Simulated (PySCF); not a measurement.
# Spin–spin coupling calculation of C3H7GaO

- system: C3H7GaO
- method: B3LYP/pcJ-1 Ga:pcSseg-1 indirect spin-spin coupling, non-relativistic, gas phase (PySCF 2.14.0)

The geometry comes from this level: GFN2-xTB. It belongs to a series of runs on one base structure; here: terminal C group replaced by H. Figures and captions count atoms from 1; the log counts them from 0 in places.

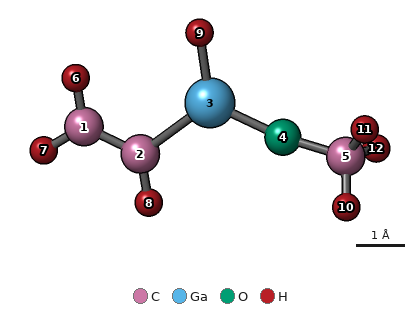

*The structure (ball-and-stick view, seen at a tilt; atoms are numbered from 1 in the order of the input). Sticks mark near contacts.*

Bond lengths as drawn: C–C 1.32 Å, C–Ga 2.01 Å, C–H 1.08 to 1.09 Å, C–O 1.41 Å, Ga–H 1.57 Å and Ga–O 1.71 Å.

### Input
```
{"job": {"kind": "j", "xc": "B3LYP", "basis": "pcJ-1"}, "charge": 0, "multiplicity": 1}
C      2.939947    -0.010534    -0.084831
C      1.729368     0.523735    -0.024117
Ga     0.149812    -0.716851     0.076193
O     -1.417054    -0.047025     0.157076
C     -2.784788     0.288697     0.248869
H      3.073639    -1.086693    -0.082910
H      3.846878     0.577512    -0.138205
H      1.594199     1.602914    -0.025796
H      0.306061    -2.278517     0.090463
H     -2.895791     1.209146     0.827489
H     -3.345431    -0.509513     0.740115
H     -3.195643     0.446443    -0.751495
```

The first line tells a small driver script what to run in PySCF; the rest is the geometry in Å.

Hardware: 1 CPU thread, shared host.

Command:
```bash
OMP_NUM_THREADS=1 python <driver script> task.json out
```

### Output
```
coarse grid: 45440 points
cycle   1  E = -2118.2356531434  dE = -1.510e-01  |g| = 1.333e+00  |ddm| = 2.967e+00
cycle   2  E = -2117.4209822148  dE =  8.147e-01  |g| = 2.424e+00  |ddm| = 2.332e+00
cycle   3  E = -2118.3994462291  dE = -9.785e-01  |g| = 5.151e-01  |ddm| = 1.973e+00
cycle   4  E = -2118.4461453534  dE = -4.670e-02  |g| = 1.174e-01  |ddm| = 3.774e-01
cycle   5  E = -2118.4479068481  dE = -1.761e-03  |g| = 2.628e-02  |ddm| = 1.012e-01
cycle   6  E = -2118.4480469635  dE = -1.401e-04  |g| = 9.019e-03  |ddm| = 2.739e-02
cycle   7  E = -2118.4480624061  dE = -1.544e-05  |g| = 2.738e-03  |ddm| = 6.160e-03
cycle   8  E = -2118.4480639996  dE = -1.594e-06  |g| = 1.244e-03  |ddm| = 2.716e-03
final grid: 95728 points
cycle   9  E = -2118.4480417867  dE =  9.923e-07  |g| = 2.337e-03  |ddm| = 2.589e-03
cycle  10  E = -2118.4480379254  dE =  3.861e-06  |g| = 4.525e-03  |ddm| = 4.765e-03
cycle  11  E = -2118.4480431839  dE = -5.258e-06  |g| = 1.608e-04  |ddm| = 3.162e-03
cycle  12  E = -2118.4480431893  dE = -5.379e-09  |g| = 7.877e-06  |ddm| = 9.009e-05
cycle  13  E = -2118.4480431893  dE =  5.002e-12  |g| = 5.674e-06  |ddm| = 8.329e-06
```

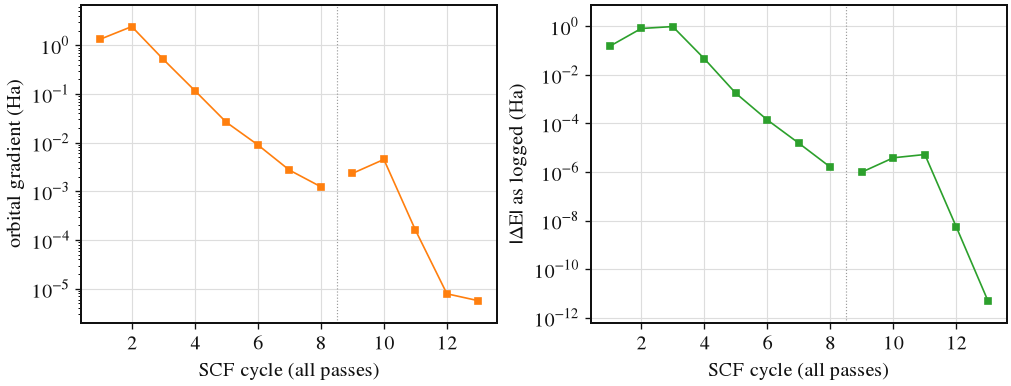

*Convergence of the self-consistent field: orbital gradient and size of the energy change against the SCF cycle. The dotted line marks the change from a coarse to the final integration grid.*

The first 8 cycles use a coarse grid, the final grid takes over at cycle 9, and the field converges after 13 cycles in all.

```
converged SCF energy = -2118.4480431893

Indirect spin-spin couplings (Hz)
  i      j    bonds     total        FC       PSO       DSO        SD
  0 C    1 C    1     67.672    77.669   -10.180     0.183         -
  0 C    3 O    3     -3.224    -3.165    -0.140     0.080         -
  0 C    4 C    4      0.245     0.265     0.063    -0.083         -
  0 C    5 H    1    163.756   162.811     0.261     0.684         -
  0 C    6 H    1    162.223   161.426     0.202     0.594         -
  0 C    7 H    2     -2.922    -1.072    -1.391    -0.459         -
  0 C    8 H    3     -2.884    -2.688    -0.042    -0.154         -
  1 C    3 O    2    -10.618   -10.896     0.213     0.065         -
  1 C    4 C    3      1.267     1.320     0.030    -0.083         -
  1 C    5 H    2      0.434     2.117    -1.347    -0.336         -
  1 C    6 H    2     -3.109    -1.401    -1.246    -0.462         -
  1 C    7 H    1    163.145   162.281    -0.120     0.984         -
  1 C    8 H    2     51.532    52.379    -0.044    -0.803         -
  1 C    9 H    4     -0.498    -0.394     0.031    -0.135         -
  1 C   10 H    4      0.409     0.608     0.166    -0.365         -
  1 C   11 H    4     -0.472    -0.329     0.095    -0.237         -
  3 O    4 C    1     12.872    13.765    -0.735    -0.158         -
  3 O    5 H    4     -1.474    -1.713    -0.092     0.330         -
  3 O    6 H    4     -4.227    -4.360    -0.090     0.223         -
  3 O    7 H    3      1.307     1.195     0.072     0.040         -
  3 O    8 H    2    -19.402   -20.279     0.334     0.543         -
  3 O    9 H    2     -5.989    -5.217    -0.754    -0.017         -
  3 O   10 H    2     -3.773    -3.031    -0.738    -0.004         -
  3 O   11 H    2     -4.093    -3.246    -0.833    -0.014         -
  4 C    5 H    5      0.153     0.308     0.163    -0.319         -
  4 C    6 H    5      0.579     0.657     0.175    -0.253         -
  4 C    8 H    3      0.376     0.644     0.204    -0.471         -
  4 C    9 H    1    149.667   148.728     0.199     0.741         -
  4 C   10 H    1    146.372   145.406     0.219     0.747         -
  4 C   11 H    1    148.208   147.250     0.216     0.743         -
  5 H    6 H    2      3.138     2.631     3.742    -3.235         -
  5 H    7 H    3     22.385    22.662     2.761    -3.037         -
  5 H    8 H    4      1.927     1.438    -0.795     1.284         -
  5 H    9 H    6     -0.505    -0.070     0.558    -0.993         -
  5 H   10 H    6     -0.511    -0.018     0.471    -0.964         -
  5 H   11 H    6     -0.593    -0.133     0.518    -0.977         -
  6 H    7 H    3     14.454    14.657     0.388    -0.591         -
  6 H    8 H    4      2.478     2.893     0.990    -1.405         -
  6 H    9 H    6     -0.334    -0.131     0.481    -0.684         -
  6 H   10 H    6     -0.304    -0.009     0.653    -0.948         -
  6 H   11 H    6     -0.427    -0.184     0.559    -0.803         -
  7 H    8 H    3      4.717     6.866     1.455    -3.604         -
  7 H   10 H    5     -0.330    -0.017     0.738    -1.051         -
  8 H    9 H    4      0.228     1.219     1.095    -2.085         -
  8 H   10 H    4     -0.568    -0.209     0.225    -0.584         -
  8 H   11 H    4     -1.133    -0.396     0.747    -1.484         -
  9 H   10 H    2     -9.336    -9.554     2.752    -2.533         -
  9 H   11 H    2    -11.127   -11.341     2.751    -2.536         -
 10 H   11 H    2    -10.778   -11.006     2.751    -2.523         -
```

### Summary

```json
{"quantity": "outcome", "value": "converged"}
{"quantity": "total energy", "value": "−2118.448043 hartree"}
{"quantity": "HOMO", "value": "−6.94 eV"}
{"quantity": "LUMO", "value": "−1.21 eV"}
{"quantity": "dipole moment", "value": "0.57 D"}
{"quantity": "wall time", "value": "29 s"}
{"quantity": "peak memory", "value": "0.91 GiB"}
```

### Notes

Spin–orbit coupling is left out, which matters for the heavy atoms.

Hardware used: one thread of Arm Neoverse V1. The machine was shared with other jobs.
